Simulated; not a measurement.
## TiTe2 monolayer (2H): energy less the reference against strain, fitted and tested on a withheld row

System: TiTe2 monolayer (2H), 1 Ti and 2 Te in the cell. From the study “TiTe2 monolayer (2H) under biaxial strain in the plane of the sheet”.

Method: DFT PBE, scalar-relativistic, plane waves, PAW; PAW set soft_1. Settings shared by all rows: cutoff 420 eV, 12×12×1 k-mesh. At strain (%) -3 and -2 the gap on the mesh is under 0.05 eV, where mesh and smearing no longer suit, so these members are left out. Spin-orbit coupling is left out, which can matter for the heavy elements here. The starting cell was built on a prototype and not taken from a measurement. Only the zone centre was solved, so an instability at another wavevector cannot show here.

Energies are extrapolated to zero smearing, and E0 is that at rest; members with a gap under 0.05 eV are left out; the cell is clamped and the atoms are relaxed.

The table, with one value held back:

| strain (%) | energy less the reference (meV/atom) |
| --- | --- |
| -1 | 1.93 |
| 0 | 0.00 |
| 1 | 1.85 |
| 2 | 7.26 |
| 3 | ? |
| 4 | 27.93 |
| 5 | 42.81 |

**Question.** Fit the rows given and predict the energy less the reference at strain = 3 %.

**Law.** Counted from rest, the energy starts with the square of the strain, and a cubic term holds the first anharmonic part. In symbols, E = c2 x² + c3 x³, x in %, with energy less the reference in meV/atom.

**Fit.** Least squares on 5 rows gives c2 = 1.8819 and c3 = -0.033939.

| strain (%) | computed | fit | computed − fit |
| --- | --- | --- | --- |
| -1 | 1.93 | 1.916 | 0.014 |
| 1 | 1.85 | 1.848 | 0.002 |
| 2 | 7.26 | 7.256 | 0.004 |
| 4 | 27.93 | 27.938 | -0.008 |
| 5 | 42.81 | 42.805 | 0.005 |

The cubic term is negative, so stretching costs less than compression of the same size.

**Prediction.** At strain = 3 % the law predicts 16.021 meV/atom. The computed value is 16.01 meV/atom, 0.011 below the prediction. The row lies between fitted rows, so this is an interpolation. The miss is 1.4 times the rms residual of the fit, 0.008.

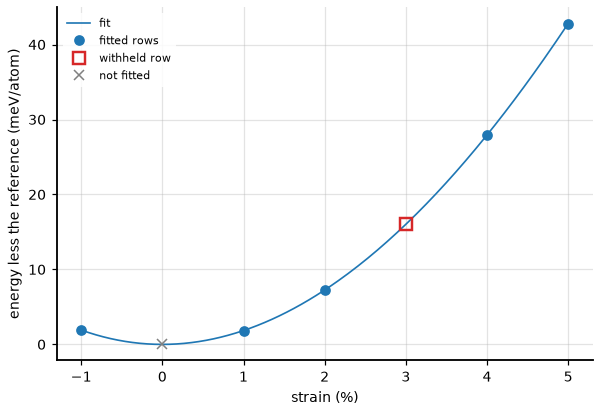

The rows, the fitted law and the withheld row.

Wall times in the study that this comes from, which may hold more runs than are used here (PBE, TiTe2, 3 atoms, k-mesh 12×12×1, cutoff 420 eV), all on 4 threads of Arm Neoverse V1, shared host:

| run | runs | wall time |
| --- | --- | --- |
| cell relaxation | 2 | 21 to 38 s each |
| DFPT phonons | 7 | 91 s to 1.8 min each |
| relaxation of atoms | 6 | 20 to 27 s each |

[Hosts, paths, dates, database ids (printed as entryN), source tags and the programs' standing remarks are cut or masked in the printed files.]
